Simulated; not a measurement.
## Single-point calculation of YbS

YbS (P-6m2, 2 atoms in the cell), computed with DFT, r2SCAN, plane waves, PAW, no spin polarisation.

The structure was built on a prototype by a generator; it need not be a known phase. Figures and captions count atoms from 1; the log counts them from 0 in places.

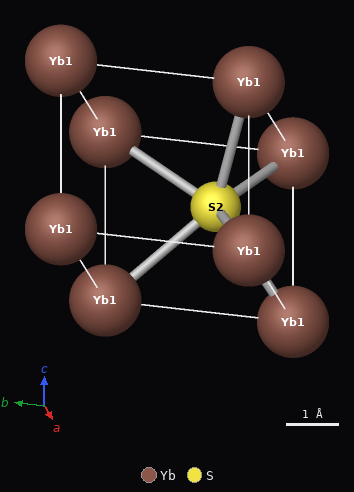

Fig. 1: The structure (ball-and-stick view of the cell of the calculation, seen at an oblique angle; atoms are numbered from 1 in the order of the input). An atom can appear more than once, as a periodic image. Near neighbours in the periodic cell (some may lie outside the picture): Yb has 6 S at 2.83 Å; S has 6 Yb at 2.83 Å.

Input
```yaml
crystal:
  lattice:
    - [3.830420381685, 2.886744685145e-11, 0.0]
    - [-1.915210190868, 3.317241357699, 0.0]
    - [0.0, 0.0, 3.5422621989]
  atoms:
    - { symbol: Yb, position: [-3.700743415525e-17, 0.0, 0.0] }
    - { symbol: S, position: [0.6666666666667, 0.3333333333333, 0.5] }
basis:
  ecutwfc: 500
  ecutrho_ratio: 4
kpoints:
  mp_grid: { grid: [5, 5, 5] }
hamiltonian:
  xc: r2scan
scf:
  occupations: { method: gaussian, width: 0.05 }
output:
  forces: true
  stress: true
  write_density: true
  write_potential: true
  elf: true
  volumetric_format: npy
```

Launch command:
```bash
dft run input.yaml --threads 2 --pin off --max-ram 2662MiB --backend cpu --events-out ev --progress --plain --runs-dir out
```

Output
```
Engine: dft, aarch64-unknown-linux-gnu
Pseudopotentials: kind: paw
Pseudopotential: Yb, paw, valence charge 24, recommended cutoff 500 eV (meta_gga), Yb.paw
Pseudopotential: S, paw, valence charge 6, recommended cutoff 500 eV (meta_gga), S.paw
Functional definition: r2SCAN
  parameter k0 = 0.174
  parameter k1 = 0.065
  parameter a1 = 4.9479
  exchange = r2scan_x(k0 = k0, k1 = k1, a1 = a1)
  correlation = r2scan_c
Crystal: 2 atoms, lattice volume = 45.010 Å³
Basis set: ecut = 500 eV, 1147 PW (Γ), exchange–correlation on 120×120×108 points (64 copies of the dense FFT grid, shifted against one another)
Bands: 19, of which v1, the nominal top of the filled ones, is band 15 counted from 1 (14 counted from 0)
Symmetry: 12 space group operations
Space group: P-6m2 (ITA 187), of the structure as read, at distance tolerance 3.6e-5 Å
k-points: 15 of 125 (time reversal used)
Non-local potential: Yb, projectors of the file, l = 0: 3, l = 1: 2, l = 2: 2, l = 3: 3
Non-local potential: S, projectors of the file, l = 0: 2, l = 1: 2, l = 2: 2
PAW form: soft (Blöchl's): semilocal exchange-correlation on the pseudo side does not see the compensation charge
PAW frozen core: Yb, regenerated for the run's functional (the file was generated under x = pbe(κ = 0.804, μ = 0.2195149727645171), c = pbe(β = 0.06672455060314922))
PAW frozen core: S, regenerated for the run's functional (the file was generated under x = pbe(κ = 0.804, μ = 0.2195149727645171), c = pbe(β = 0.06672455060314922))
PAW one-centre angular grid: Yb, 2702 points (default); XC on 160 Gauss nodes
PAW one-centre angular grid: S, 302 points (default); XC on 160 Gauss nodes
Initial density: superposition of atomic densities (neutral atoms: chi_scale 0, normalization atom), corrected by the library's trained network
Initial wavefunctions: pseudopotential atomic-orbital guess
Functional: x = r2scan, c = r2scan; τ floored in thin density (d = 2e-4 eV/Å³)
SCF iter   1: F=—  HF=-14716.100752 eV  |F-HF|=—  |Δ(HF+E_count)|=         —  Δρ=3.41e-2  dr2=4.39e-1  dr2_τ=7.96e-3  ethr=1.77e-3  ⟨swp⟩=4.7  Hψ=1299  notcnv=0
preconditioner: auto → none  [insulator: Δε(μ)=0.598 eV  Ē_g=11.304 eV  σ=0.050 eV  W_gap=1.00  n_scr=8 (ndim 8)  ℏωp=29.3 eV  f_vac=0.000  D(μ)=0.00/eV (n_scr^D=0)  ε∞_Penn≈7.7]
SCF iter   2: F=—  HF=-14718.229278 eV  |F-HF|=—  |Δ(HF+E_count)|=    2.13e0  Δρ=3.22e-1  dr2=3.95e1  dr2_τ=3.98e-2  ethr=1.46e-3  ⟨swp⟩=4.8  Hψ=801  notcnv=0  defer=15  recentre
SCF iter   3: F=—  HF=-14716.102790 eV  |F-HF|=—  |Δ(HF+E_count)|=    2.13e0  Δρ=2.79e-2  dr2=2.96e-1  dr2_τ=1.31e-3  ethr=1.46e-3  ⟨swp⟩=3.8  Hψ=825  notcnv=0
SCF iter   4: F=—  HF=-14716.045843 eV  |F-HF|=—  |Δ(HF+E_count)|=   5.69e-2  Δρ=1.86e-2  dr2=1.33e-1  dr2_τ=1.85e-4  ethr=9.86e-4  ⟨swp⟩=2.0  Hψ=460  notcnv=0
SCF iter   5: F=—  HF=-14716.027998 eV  |F-HF|=—  |Δ(HF+E_count)|=   1.78e-2  Δρ=4.95e-3  dr2=9.24e-3  dr2_τ=1.17e-4  ethr=4.45e-4  ⟨swp⟩=2.1  Hψ=464  notcnv=0
SCF iter   6: F=—  HF=-14716.028342 eV  |F-HF|=—  |Δ(HF+E_count)|=   3.45e-4  Δρ=5.83e-3  dr2=1.31e-2  dr2_τ=1.85e-5  ethr=3.08e-5  ⟨swp⟩=2.0  Hψ=577  notcnv=0
SCF iter   7: F=—  HF=-14716.028781 eV  |F-HF|=—  |Δ(HF+E_count)|=   4.39e-4  Δρ=6.43e-3  dr2=1.59e-2  dr2_τ=1.41e-5  ethr=3.08e-5  ⟨swp⟩=1.0  Hψ=285  notcnv=0
SCF iter   8: F=—  HF=-14716.027345 eV  |F-HF|=—  |Δ(HF+E_count)|=   1.44e-3  Δρ=3.59e-3  dr2=4.88e-3  dr2_τ=3.84e-6  ethr=3.08e-5  ⟨swp⟩=1.0  Hψ=285  notcnv=0
SCF iter   9: F=—  HF=-14716.026977 eV  |F-HF|=—  |Δ(HF+E_count)|=   3.68e-4  Δρ=2.39e-3  dr2=2.17e-3  dr2_τ=1.76e-6  ethr=1.63e-5  ⟨swp⟩=1.0  Hψ=333  notcnv=0
SCF iter  10: F=—  HF=-14716.026667 eV  |F-HF|=—  |Δ(HF+E_count)|=   3.10e-4  Δρ=1.19e-4  dr2=5.25e-6  dr2_τ=2.38e-8  ethr=7.22e-6  ⟨swp⟩=2.2  Hψ=529  notcnv=0
SCF iter  11: F=—  HF=-14716.026665 eV  |F-HF|=—  |Δ(HF+E_count)|=   2.20e-6  Δρ=4.68e-5  dr2=8.89e-7  dr2_τ=7.98e-9  ethr=1.75e-8  ⟨swp⟩=2.1  Hψ=473  notcnv=0
SCF iter  12: F=-14716.026664 eV  HF=-14716.026664 eV  |F-HF|=1.12e-7  |Δ(HF+E_count)|=   1.10e-7  Δρ=1.47e-5  dr2=8.53e-8  dr2_τ=5.59e-10  ethr=3.33e-10  ⟨swp⟩=7.3  Hψ=2067  notcnv=0
SCF 1 converged in 12 iterations: F = -14716.026664 eV  dr2 = 8.53e-8
  greatest PAW one-centre occupation: 0.996 electrons in one spin orbital (limit 2), on the Yb atom at site 0 (counted from 0), in its partial waves of l = 0
```

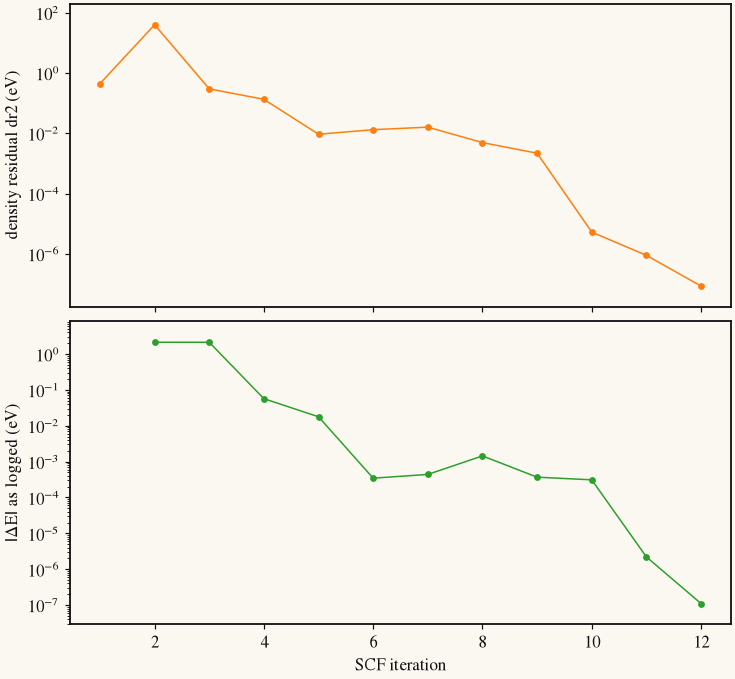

Fig. 2: Convergence of the self-consistent field: density residual dr2 and size of the energy change against the SCF iteration. The residual comes down, with one marked jump up, by a factor of about 90, at step 2.

```
SCF converged after 12 iterations
Free energy (F): -14716.026664 eV
Harris-Foulkes:  -14716.026664 eV  (|F-HF|=1.12e-7)
Internal energy: -14716.025666 eV  (E = F + TS)
E sigma→0 (E₀):  -14716.026165 eV
Entropy (-TS):   -0.000998 eV (-0.499 meV/atom)
Fermi energy:    12.470452 eV
--- Per-component energies (eV) ---
  E_band       = 58.572200
  E_kinetic    = 465.164067
  E_local      = -6369.022851  (includes V_loc(G=0)·N_el)
  E_nonlocal   = 576.466733
  E_hartree    = 2791.098067
  E_xc         = -254.531767
  E_vxc        = -326.126331  (∫ρ·V_xc dr)
  E_paw        = -7975.130246  (= ΣΔE_a)
  E_vpaw       = 111.435704  (= ΣTr[D̂ρ^β])
  E_aug_tail   = 0.000003  (compensation charges beyond the density's cutoff)
  E_vtau       = 18.427836  (kinetic-family band-sum trace: ∫τ·v_τ [+ j·A + Jᵃ·Aᵃ] dr)
  E_ewald      = -3950.809112
  E_core_change = 0.739440  (= ΣΔE_core)
  E_smearing   = -0.000998  (= −TS)
  E_closure    = -0.000000  (closes the sum)
  Σ components = -14716.026664   (vs F -14716.026664, Δ=0.00e0)
--- Forces (eV/Å), atoms counted from 1 ---
  atom   1  Yb     0.00000000     0.00000000     0.00000000
  atom   2  S      0.00000000     0.00000000     0.00000000
  max |Σ_I F_I| component: 5.55e-17 eV/Å
--- Stress (GPa, compression-positive) ---
       -0.011557       0.000000       0.000000
        0.000000      -0.011557       0.000000
        0.000000       0.000000       0.248844
  P = ⅓ Tr σ = 0.0752 GPa (0.752 kbar)
--- Band table (eV; the first three rows and the last of 15) ---
  k-point 0: bands = ["-40.7163", "-12.5172", "-12.5172", "-12.3918", "-2.5820", "8.8777", "8.8777", "9.5425", "12.0294", "12.2295", "12.2295", "12.2437", "12.2437", "12.2658", "12.3131", "12.4533", "13.9227", "17.0377", "17.0377"]
  k-point 1: bands = ["-40.7124", "-12.5231", "-12.5052", "-12.5052", "-2.2320", "7.7535", "8.9823", "8.9823", "12.0791", "12.2122", "12.2304", "12.2304", "12.2662", "12.3184", "12.3184", "14.2203", "14.8235", "15.4092", "15.4092"]
  k-point 2: bands = ["-40.7061", "-12.7258", "-12.4858", "-12.4858", "-1.5837", "5.8833", "9.1414", "9.1414", "12.1350", "12.1874", "12.2670", "12.2867", "12.2867", "12.3949", "12.3949", "14.7119", "14.7119", "16.3826", "16.3826"]
  k-point 14: bands = ["-40.6980", "-12.6762", "-12.6324", "-12.5800", "-1.4817", "7.0214", "7.2534", "8.3188", "12.1523", "12.1983", "12.2310", "12.2516", "12.2691", "12.2757", "12.3059", "13.6919", "16.7053", "17.3735", "18.4595"]
```

File rho_z.tsv
```
# z_ang	rho[e/angstrom^3]
# format = dft-planar-average/11
# lattice	3.830420382	0.000000000	0.000000000
# lattice	-1.915210191	3.317241358	0.000000000
# lattice	0.000000000	0.000000000	3.542262199
# sites	2
# site	70	-0.000000000	-0.000000000	0.000000000
# site	16	1.915210191	1.105747119	1.771131099
0.000000	2.096867e0
0.131195	1.932705e0
0.262390	1.521391e0
0.393585	1.043392e0
0.524780	6.538870e-1
0.655974	4.109051e-1
0.787169	2.933541e-1
0.918364	2.557343e-1
1.049559	2.612394e-1
1.180754	2.851970e-1
1.311949	3.100180e-1
1.443144	3.250392e-1
1.574339	3.289675e-1
1.705534	3.278363e-1
1.836729	3.278363e-1
1.967923	3.289675e-1
2.099118	3.250392e-1
2.230313	3.100180e-1
2.361508	2.851970e-1
2.492703	2.612394e-1
2.623898	2.557343e-1
2.755093	2.933541e-1
2.886288	4.109051e-1
3.017483	6.538870e-1
3.148678	1.043392e0
3.279872	1.521391e0
3.411067	1.932705e0
```

File v_z.tsv
```
# z_ang	v_es[eV]	v_tot[eV]
# format = dft-planar-average/11
# xc	r2scan
# density_cutoff_ev	2000
# datasets	Yb=:simpson_from_first_knot:soft:shift=0	S=:simpson_from_first_knot:soft:shift=0
# lattice	3.830420382	0.000000000	0.000000000
# lattice	-1.915210191	3.317241358	0.000000000
# lattice	0.000000000	0.000000000	3.542262199
# sites	2
# site	70	-0.000000000	-0.000000000	0.000000000
# site	16	1.915210191	1.105747119	1.771131099
0.000000	2.959334e-1	-1.086078e1
0.131195	6.469101e-1	-1.045244e1
0.262390	1.638402e0	-9.329256e0
0.393585	3.094949e0	-7.610787e0
0.524780	4.789715e0	-5.629142e0
0.655974	6.498409e0	-3.622636e0
0.787169	8.020298e0	-1.836551e0
0.918364	9.061053e0	-6.869020e-1
1.049559	9.275191e0	-5.718055e-1
1.180754	8.706392e0	-1.456686e0
1.311949	7.895183e0	-2.586640e0
1.443144	7.305174e0	-3.479335e0
1.574339	7.007466e0	-4.017952e0
1.705534	6.898281e0	-4.345306e0
1.836729	6.898281e0	-4.345306e0
1.967923	7.007466e0	-4.017952e0
2.099118	7.305174e0	-3.479335e0
2.230313	7.895183e0	-2.586640e0
2.361508	8.706392e0	-1.456686e0
2.492703	9.275191e0	-5.718055e-1
2.623898	9.061053e0	-6.869020e-1
2.755093	8.020298e0	-1.836551e0
2.886288	6.498409e0	-3.622636e0
3.017483	4.789715e0	-5.629142e0
3.148678	3.094949e0	-7.610787e0
3.279872	1.638402e0	-9.329256e0
3.411067	6.469101e-1	-1.045244e1
```

Key numbers

- outcome: converged
- space group (tolerance 0.01 Å): P-6m2 (187)
- electrons treated: 30
- free energy: −14716.0267 eV
- Fermi energy: 12.470 eV
- pressure: 0.08 GPa
- largest force (length of the vector): under 0.001 eV/Å
- hardware: 2 threads of Arm Neoverse V1, 24 GiB of memory available, shared host
- wall time: 4.8 s (CPU time 9.2 s)
- peak memory: 0.41 GiB

Settings chosen away from the usual ones: kpoints.mp_grid.grid = [5, 5, 5]. These settings are looser than, or depart from, a standard set-up, so the numbers are not reference values for this system.
